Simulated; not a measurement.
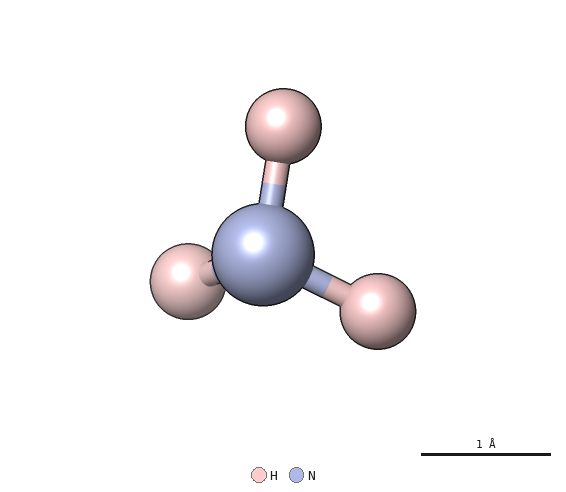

Figure made from data computed with an electronic-structure code.

The picture shows a molecular structure as a ball-and-stick model.

Identify the structure.

It has 4 atoms: 1 nitrogen and 3 hydrogen (NH₃). This geometry has C3v symmetry. Coordination: 1 N trigonal pyramidal.

The PBE0-D4/def2-TZVP relaxation behind this (4 atoms in its input) took 0.8 s (wall time) on 4 threads of Arm Neoverse V1. The host was shared, and the program was a development build.
